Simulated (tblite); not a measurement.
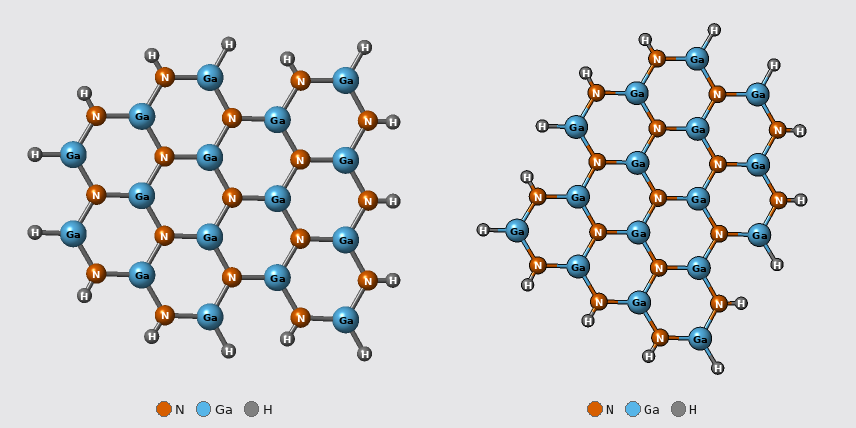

Both panels show the same species.

Geometry: a distorted geometry made from a computed GFN2-xTB structure, not a minimum.

Which formula does it have?

Ga16H15N17, 48 atoms: 16 gallium, 15 hydrogen and 17 nitrogen.

Count the bonded pairs by element.

42 Ga–N, 9 N–H, 6 Ga–H. Sticks follow a distance rule.

The GFN2-xTB harmonic vibrations run behind this (48 atoms in its input) took 43 s of wall time on 4 threads of Arm Neoverse N1, with a peak memory of 0.16 GiB. The host was shared, so the time is rough.
